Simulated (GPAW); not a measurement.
# A Ti chain with an Al atom on top of one atom: relaxation, then transmission at several levels

How well does a Ti chain with an Al atom on top of one atom conduct once its atoms have relaxed, and how much do cheaper levels lose?

Method: GPAW LCAO, PAW setups; relaxation of the junction within the symmetry of its start, lead ends held, in the first sound run; inputs show where later runs differ, in GPAW 26.7.0.

**1. The structure**

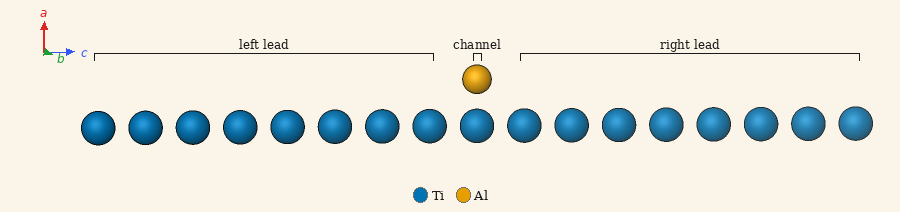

Start, viewed from the side, with the c axis across the page; titanium blue, aluminium orange.

The cell holds 18 atoms: 17 Ti and 1 Al. Cell: a = 9.000 Å, b = 9.000 Å, c = 39.100 Å, α = 90.0°, β = 90.0°, γ = 90.0°. Regions: left lead, 8 atoms (8 Ti); channel, 2 atoms (1 Ti and 1 Al); right lead, 8 atoms (8 Ti). Vacuum lies along a and b. The structure is stacked along c, and the current runs across the ab planes.

**2. Relaxing the atoms**

Transmission follows bond lengths closely, so the atoms between the held lead ends are relaxed first, within whatever symmetry the start has.

run.py

```python
import json
from ase import Atoms
from ase.constraints import FixAtoms
from ase.optimize import BFGS
from gpaw import GPAW, FermiDirac

device = Atoms(
    ['Ti', 'Ti', 'Ti', 'Ti', 'Ti', 'Ti', 'Ti', 'Ti', 'Ti', 'Al', 'Ti', 'Ti', 'Ti', 'Ti', 'Ti', 'Ti', 'Ti', 'Ti'],
    positions=[
        [4.50000, 4.50000, 1.15000],
        [4.50000, 4.50000, 3.45000],
        [4.50000, 4.50000, 5.75000],
        [4.50000, 4.50000, 8.05000],
        [4.50000, 4.50000, 10.35000],
        [4.50000, 4.50000, 12.65000],
        [4.50000, 4.50000, 14.95000],
        [4.50000, 4.50000, 17.25000],
        [4.50000, 4.50000, 19.55000],
        [6.74370, 4.50000, 19.55000],
        [4.50000, 4.50000, 21.85000],
        [4.50000, 4.50000, 24.15000],
        [4.50000, 4.50000, 26.45000],
        [4.50000, 4.50000, 28.75000],
        [4.50000, 4.50000, 31.05000],
        [4.50000, 4.50000, 33.35000],
        [4.50000, 4.50000, 35.65000],
        [4.50000, 4.50000, 37.95000]],
    cell=[[9.0, 0.0, 0.0], [0.0, 9.0, 0.0], [0.0, 0.0, 39.1]],
    pbc=True)

device.set_constraint(FixAtoms([0, 1, 2, 3, 4, 5, 6, 11, 12, 13, 14, 15, 16, 17]))
device.calc = GPAW(mode='lcao', basis='dzp', xc='PBE', h=0.18,
                   kpts={'size': (1, 1, 2), 'gamma': True},
                   symmetry={'tolerance': 1e-3, 'extra_ids': [1, 1, 1, 1, 1, 1, 1, 0, 0, 0, 0, 1, 1, 1, 1, 1, 1, 1]},
                   occupations=FermiDirac(0.1), maxiter=250,
                   mixer=dict(beta=0.1, nmaxold=8, weight=100.0),
                   convergence=dict(density=0.0001), txt='relax.txt')
path = []
opt = BFGS(device, maxstep=0.15)
opt.attach(lambda: path.append((device.get_potential_energy(), device.positions.tolist(), device.get_forces().tolist())))
relaxed = bool(opt.run(fmax=0.05, steps=50))
json.dump(dict(relaxed=relaxed, path=path, positions=device.positions.tolist(), moments=device.get_magnetic_moments().tolist(),
               forces=device.get_forces(apply_constraint=False).tolist()), open('result.json', 'w'))
```

Command:

```console
$ OMP_NUM_THREADS=1 OPENBLAS_NUM_THREADS=1 python run.py
```

Output:

```text
Step          Energy          fmax
BFGS:    0      -49.960425        3.515639
BFGS:    1      -50.176327        2.680239
BFGS:    2      -50.530239        1.148713
BFGS:    3      -50.652239        0.918934
BFGS:    4      -50.744468        1.259077
BFGS:    5      -50.826589        1.416467
BFGS:    6      -50.941507        1.422220
BFGS:    7      -51.151608        1.098650
BFGS:    8      -51.245404        0.818313
BFGS:    9      -51.332808        0.259689
BFGS:   10      -51.340115        0.162111
BFGS:   11      -51.341730        0.130247
BFGS:   12      -51.342198        0.102162
BFGS:   13      -51.342928        0.121464
BFGS:   14      -51.347247        0.089370
BFGS:   15      -51.355225        0.051471
[...]
BFGS:   24      -51.402848        0.113398
BFGS:   25      -51.404929        0.139875
BFGS:   26      -51.407681        0.127702
BFGS:   27      -51.413769        0.094794
BFGS:   28      -51.415766        0.106518
BFGS:   29      -51.418563        0.092289
BFGS:   30      -51.417933        0.108153
BFGS:   31      -51.420849        0.046740
```

Elapsed: 1.7 h, on 1 thread of Arm Neoverse V2, shared host; peak memory 2 GiB.

The steps of the relaxation (22 of 32):

```csv
step,energy less that of the first step (eV),largest force (eV/Å)
1,0.0000,3.5156
2,-0.2096,2.6802
4,-0.6666,0.9189
5,-0.7595,1.2591
7,-0.9641,1.4222
8,-1.1763,1.0986
10,-1.3673,0.2597
11,-1.3769,0.1621
13,-1.3784,0.1022
14,-1.3786,0.1215
16,-1.3842,0.0515
17,-1.3828,0.0524
19,-1.3819,0.0685
20,-1.3836,0.1091
22,-1.3923,0.3316
23,-1.4018,0.2343
25,-1.4318,0.1134
26,-1.4338,0.1399
28,-1.4379,0.0948
29,-1.4401,0.1065
31,-1.4361,0.1082
32,-1.4421,0.0467
```

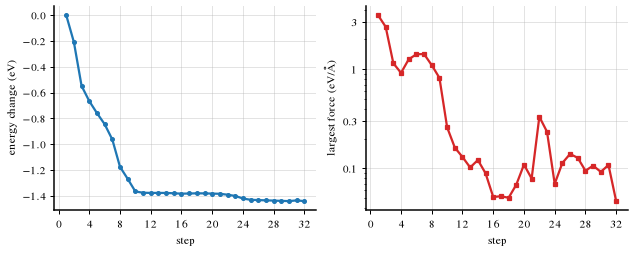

Energy and largest force along the relaxation.

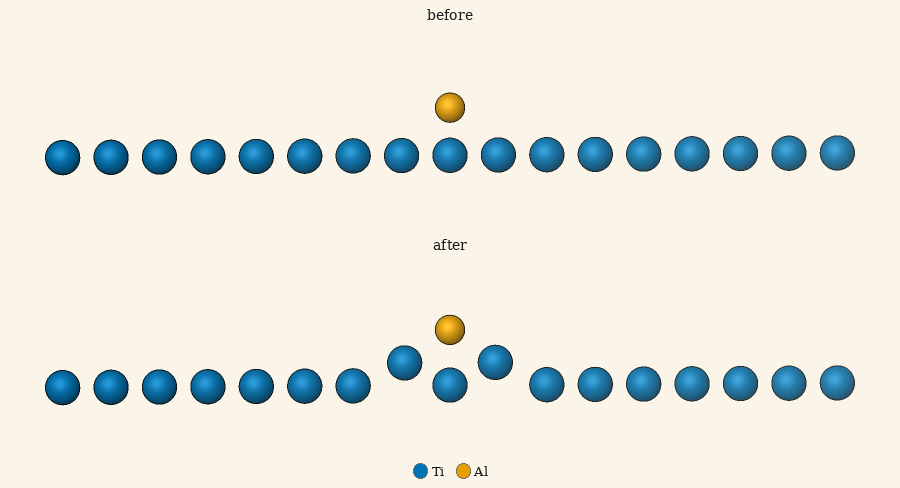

The structure before and after the relaxation, drawn at the same scale.

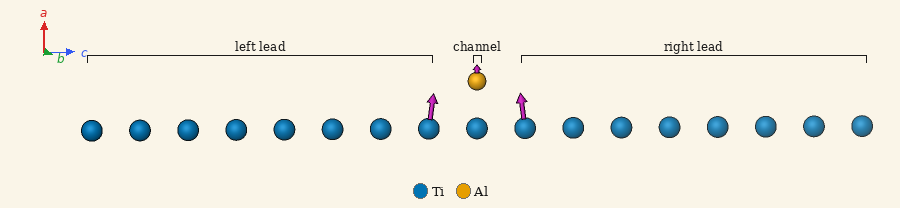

Displacements in the relaxation, exaggerated; the longest in the cell stands for 1.08 Å.

The atoms that moved most (Å):

```csv
atom,dx,dy,dz,length
Ti11,1.066,0.000,-0.146,1.076
Ti8,1.066,0.000,0.146,1.076
Al10,0.366,0.000,0.000,0.366
Ti9,0.008,0.000,0.000,0.008
```

The relaxation lowered the energy of the cell by 1.44 eV (energies extrapolated to zero smearing; the optimiser's log prints free energies). The largest force left on a free atom is 0.047 eV/Å.

**3. Double-zeta polarised basis**

Localised orbitals split the wire into layers that couple to their neighbours alone, which is what the Green's function method needs; double zeta with polarisation is the usual level for numbers.

This step: GPAW LCAO, PAW setups; Landauer transmission from Green's functions with principal layers (ASE), zero bias (GPAW 26.7.0).

run.py

```python
import json
import numpy as np
from ase import Atoms
from ase.transport.calculators import TransportCalculator
from gpaw import GPAW, FermiDirac
from gpaw.lcao.tools import get_lcao_hamiltonian
from scipy.linalg import eigh

# The junction with lead layers at both ends, along the third cell vector
device = Atoms(
    ['Ti', 'Ti', 'Ti', 'Ti', 'Ti', 'Ti', 'Ti', 'Ti', 'Ti', 'Al', 'Ti', 'Ti', 'Ti', 'Ti', 'Ti', 'Ti', 'Ti', 'Ti'],
    positions=[
        [4.50000, 4.50000, 1.15000],
        [4.50000, 4.50000, 3.45000],
        [4.50000, 4.50000, 5.75000],
        [4.50000, 4.50000, 8.05000],
        [4.50000, 4.50000, 10.35000],
        [4.50000, 4.50000, 12.65000],
        [4.50000, 4.50000, 14.95000],
        [5.56598, 4.50000, 17.39616],
        [4.50797, 4.50000, 19.55000],
        [7.10962, 4.50000, 19.55000],
        [5.56598, 4.50000, 21.70384],
        [4.50000, 4.50000, 24.15000],
        [4.50000, 4.50000, 26.45000],
        [4.50000, 4.50000, 28.75000],
        [4.50000, 4.50000, 31.05000],
        [4.50000, 4.50000, 33.35000],
        [4.50000, 4.50000, 35.65000],
        [4.50000, 4.50000, 37.95000]],
    cell=[[9.0, 0.0, 0.0], [0.0, 9.0, 0.0], [0.0, 0.0, 39.1]],
    pbc=True)

# One principal layer of the lead: the first 5 atoms of the device
lead = Atoms(
    ['Ti', 'Ti', 'Ti', 'Ti', 'Ti'],
    positions=[
        [4.50000, 4.50000, 1.15000],
        [4.50000, 4.50000, 3.45000],
        [4.50000, 4.50000, 5.75000],
        [4.50000, 4.50000, 8.05000],
        [4.50000, 4.50000, 10.35000]],
    cell=[[9.0, 0.0, 0.0], [0.0, 9.0, 0.0], [0.0, 0.0, 11.5]],
    pbc=True)

settings = dict(mode='lcao', basis='dzp', xc='PBE', h=0.2,
                occupations=FermiDirac(0.1), maxiter=250,
                mixer=dict(beta=0.1, nmaxold=8, weight=100.0),
                convergence=dict(density=0.0001))
energies = np.arange(-2, 2 + 1e-9, 0.025)
eta = 0.0001
n1, n2 = 1, 1
# k and -k transmit alike, so half of the mesh across the current serves
mesh = [(i, j) for i in range(n1) for j in range(n2) if (i, j) <= (-i % n1, -j % n2)]
weights = np.array([1 if (i, j) == (-i % n1, -j % n2) else 2 for i, j in mesh]) / (n1 * n2)


def ground_state(atoms, size, txt):
    atoms.calc = GPAW(kpts={'size': size, 'gamma': True}, symmetry={'tolerance': 1e-3}, txt=txt, **settings)
    atoms.get_potential_energy()
    return atoms.calc.get_fermi_level()


def blocks(atoms, fermi, points, nz, cells):
    """H - E_F S and S between cell 0 and the cells above it, at each point across the current."""
    kz = np.arange(nz) / nz
    calc = atoms.calc.fixed_density(kpts=[(*k, z) for k in points for z in kz], symmetry='off', txt=None)
    H, S = get_lcao_hamiltonian(calc)
    H = (H - fermi * S).reshape(len(H), len(points), nz, *S.shape[1:])
    S = S.reshape(H.shape[1:])
    phases = [np.exp(-2j * np.pi * kz * R) / nz for R in cells]
    return [(np.einsum('skzij,z->ksij', H, p), np.einsum('kzij,z->kij', S, p)) for p in phases]


def pair(a, b):
    return np.block([[a, b], [b.T.conj(), a]])


def count_channels(h, s, cells, nk=240):
    """Half the number of times that the lead's bands cross each energy, unfolded to its shortest repeat."""
    b = len(h) // cells
    bands = []
    for k in (np.arange(nk + 1) + 0.5) / nk:
        hk, sk = h[:b, :b].copy(), s[:b, :b].copy()
        for R in range(1, cells):
            phase, block = np.exp(2j * np.pi * k * R), slice(R * b, (R + 1) * b)
            hk += h[:b, block] * phase + (h[:b, block] * phase).T.conj()
            sk += s[:b, block] * phase + (s[:b, block] * phase).T.conj()
        w, u = eigh(sk)
        x = u[:, w > 1e-5] / w[w > 1e-5]**0.5  # drop near-dependent combinations
        bands.append(np.r_[eigh(x.T.conj() @ hk @ x, eigvals_only=True), [1e9] * (w <= 1e-5).sum()])
    below = np.array(bands)[:, :, None] < energies
    return (below[1:] != below[:-1]).sum((0, 1)) / 2


fermi_lead = ground_state(lead, (1, 1, 10), 'lead.txt')
fermi_device = ground_state(device, (1, 1, 2), 'device.txt')
T, channels, eigen, tail, misfit, shifts = [], [], [], 0.0, 0.0, []
for first in range(0, len(mesh), 342):
    points = [(i / n1, j / n2) for i, j in mesh[first:first + 342]]
    (H0k, S0k), (H1k, S1k), (H2k, _) = blocks(lead, fermi_lead, points, 5, range(3))
    [(Hk, Sk)] = blocks(device, fermi_device, points, 2, [0])
    tail = max(tail, abs(H2k).max())
    for H0, S0, H1, S1, H, S in zip(H0k, S0k, H1k, S1k, Hk, Sk):
        n = len(S0)
        # Shift the lead onto the potential of the device's first layer
        shift = ((H[:, 0, 0] - H0[:, 0, 0]) / S0[0, 0]).real.mean()
        shifts.append(shift)
        misfit = max(misfit, abs(H[:, :n, :n] - H0 - shift * S0).max())
        Tk, Ck, Ek = [], [], []
        for s in range(len(H)):
            t = s % len(H0)  # a lead without moments serves both spins
            h1, s1 = pair(H0[t] + shift * S0, H1[t] + shift * S1), pair(S0, S1)
            leads = dict(h1=h1, s1=s1, energies=energies, eta=eta, eta1=eta, eta2=eta)
            calc = TransportCalculator(h=H[s], s=S, eigenchannels=3, **leads)
            Tk.append(calc.get_transmission())
            Ek.append(np.sort(calc.eigenchannels_ne, axis=0)[::-1])
            Ck.append(count_channels(h1, s1, 10))
        T.append(Tk)
        channels.append(Ck)
        eigen.append(Ek)
T, channels = np.array(T), np.array(channels)
mean, open_channels = np.einsum('kse,k->se', T, weights), np.einsum('kse,k->se', channels, weights)

print(f'basis functions: device {len(S)}, principal layer {n}')
print(f'Fermi level: lead {fermi_lead:.4f} eV, device {fermi_device:.4f} eV; lead shifted by {np.mean(shifts):.4f} eV')
print(f'largest coupling past the next layer {tail:.2e} eV, largest misfit of the first layer {misfit:.3f} eV')
print('  E-E_F (eV)   ' + 'T (one spin)  channels')
for e, t, c in zip(energies, mean.T, open_channels.T):
    print(f'{e:10.3f}  ', *[f'{x:11.4e}' for x in t], *[f'{x:9.4f}' for x in c])

kT = 8.617333e-5 * 300
fine = np.linspace(energies[0], energies[-1], 4001)
both = np.exp(np.interp(fine, energies, np.log(np.maximum(mean.sum(0) * 2 / len(mean), 1e-30))))
fermi = lambda mu: 1 / (1 + np.exp(np.clip((fine - mu) / kT, -200, 200)))
slope = fermi(0) * (1 - fermi(0)) / kT
G = np.trapezoid(both * slope, fine) / 2
seebeck = -np.trapezoid(both * slope * fine, fine) / (2 * G * 300) * 1e6
print(f'conductance at 300 K: {G:.5g} G0 a cell; thermopower {seebeck:.4g} uV/K')
bias = [0.1, 0.2, 0.5, 1.0, 1.5, 2.0]
current = [38.74 * np.trapezoid(both * (fermi(V / 2) - fermi(-V / 2)), fine) for V in bias]
for V, I in zip(bias, current):
    print(f'current from the zero-bias T(E) at {V} V: {I:.5g} uA')
zero = abs(energies).argmin()
json.dump(dict(energies=energies.tolist(), T=mean.tolist(), channels=open_channels.tolist(), G=G, seebeck=seebeck,
               bias=bias, current=current, tail=tail, misfit=misfit, shift=np.mean(shifts), n_device=len(S), n_lead=n,
               fermi=[fermi_lead, fermi_device], energy=device.get_potential_energy(),
               moments=device.get_magnetic_moments().tolist(), mesh=mesh, weights=weights.tolist(),
               T_k=T[:, :, zero].tolist(), eigen=np.array(eigen[0]).tolist()), open('result.json', 'w'))
```

Output:

```text
basis functions: device 506, principal layer 145
Fermi level: lead -2.0138 eV, device -2.0179 eV; lead shifted by 0.0016 eV
largest coupling past the next layer 1.94e-07 eV, largest misfit of the first layer 0.047 eV
  E-E_F (eV)   T (one spin)  [channel counts left out]
    -2.000    3.5896e-01
    -1.975    3.6480e-01
    -1.950    3.6860e-01
    -1.925    3.7026e-01
    -1.900    3.6969e-01
    -1.875    3.6685e-01
    -1.850    3.6169e-01
    -1.825    3.5420e-01
    -1.800    3.4437e-01
    -1.775    3.3226e-01
    -1.750    3.1790e-01
    -1.725    3.0140e-01
    -1.700    2.8289e-01
    -1.675    2.6255e-01
    -1.650    2.4061e-01
    -1.625    2.1737e-01
[...]
1.825    2.9154e-01
     1.850    2.9722e-01
     1.875    3.3124e-01
     1.900    4.2325e-01
     1.925    8.9392e-01
     1.950    9.0324e-01
     1.975    7.2198e-01
     2.000    8.0774e-01
conductance at 300 K: 1.2298 G0 a cell; thermopower 5.567 uV/K
current from the zero-bias T(E) at 0.1 V: 9.6704 uA
current from the zero-bias T(E) at 0.2 V: 20.096 uA
current from the zero-bias T(E) at 0.5 V: 55.427 uA
current from the zero-bias T(E) at 1.0 V: 133.96 uA
current from the zero-bias T(E) at 1.5 V: 224.19 uA
current from the zero-bias T(E) at 2.0 V: 284.47 uA
```

Wall time 4.3 min (1 thread); peak memory 1.5 GiB.

This step gave:

```
conductance                                    : 1.230 G₀
largest coupling past the next principal layer : 1.94e-7 eV
largest misfit of the first principal layer    : 0.04677 eV
shift that aligns the lead                     : 0.001649 eV
basis functions of the junction                : 506
basis functions of a principal layer           : 145
transmission at the Fermi level (one spin)     : 1.245
```

One spin. Transmission, zone mean against energy, zero at the Fermi level:

```csv
energy (eV),"transmission, zone mean"
-2.0000,0.359
-1.7500,0.318
-1.5000,0.0960
-1.2500,0.0544
-1.0000,0.576
-0.7500,1.18
-0.6750,2.10
-0.5000,2.01
-0.3750,2.16
-0.2500,1.11
0.0000,1.25
0.2500,2.08
0.5000,2.90
0.5500,3.02
0.7500,2.72
1.0000,1.25
1.2500,0.494
1.4000,1.27
1.5000,0.412
1.7500,0.480
2.0000,0.808
```

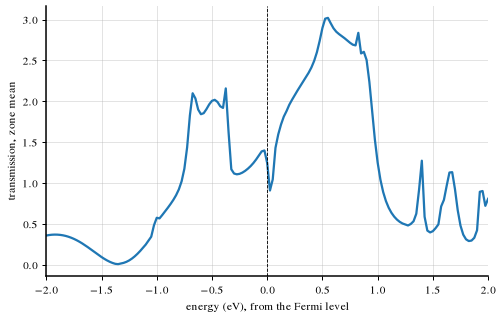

Transmission, zone mean against energy.

Not self-consistent under bias; the bias window is split evenly. Current through one cell, from the zero-bias transmission against bias:

```csv
bias (V),"current through one cell, from the zero-bias transmission (μA)"
0.100,9.67
0.200,20.1
0.500,55.4
1.000,134
1.500,224
2.000,284
```

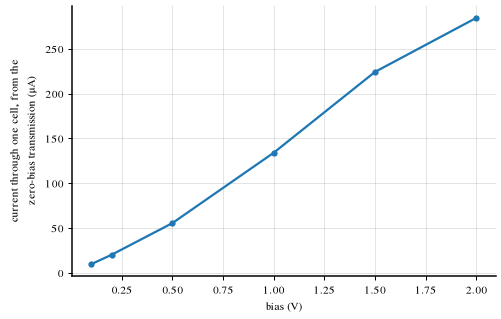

Current through one cell, from the zero-bias transmission, plotted against bias.

Transmission of the three most open eigenchannels against energy, zero at the Fermi level:

```csv
energy (eV),channel 1,channel 2,channel 3
-2.0000,0.359,4.8e-6,0
-1.7500,0.318,4.9e-6,0
-1.5000,0.0960,4.9e-6,0
-1.2500,0.0463,0.00784,2.5e-4
-1.0000,0.471,0.0912,0.0100
-0.7500,0.821,0.243,0.0863
-0.5000,0.991,0.714,0.251
-0.2500,0.925,0.153,0.0342
0.0000,0.746,0.201,0.151
0.2500,0.645,0.611,0.335
0.5000,0.774,0.769,0.765
0.7500,0.985,0.859,0.753
1.0000,0.484,0.473,0.268
1.2500,0.272,0.126,0.0778
1.5000,0.264,0.145,0.00367
1.7500,0.289,0.191,5.0e-6
2.0000,0.759,0.0484,4.8e-6
```

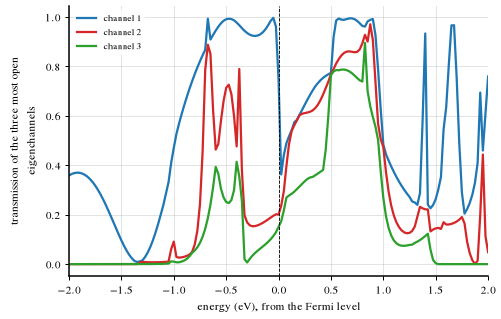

Transmission of the three most open eigenchannels, plotted against energy.

Couplings past the next layer reach 1.9e-7 eV, small enough to drop; the matrix elements of the cell's first layer differ from the bulk lead's by up to 0.047 eV. That layer keeps its own values in the calculation, and only beyond it is the lead taken as perfect. The Fermi levels of lead and junction count from different zeros of potential, one for each periodic cell; with both set to zero, the small remaining shift is what aligns them. By hand: G = 1.230 × 77.48 μS = 95.3 μS, a resistance of 10.5 kΩ; at 0.1 V a linear junction would pass 9.53 μA, and the integral over the bias window gives 9.67 μA.

(Continued in part 2 of 3.)

[Logs are printed without paths, hosts, clocks, repeated set-up lines and the standing remarks that a program may print on its own settings, such as how far it seeks lower states.]

[Hosts, paths, dates, database ids (printed as entryN), source tags and the programs' standing remarks are cut or masked in the printed files.]
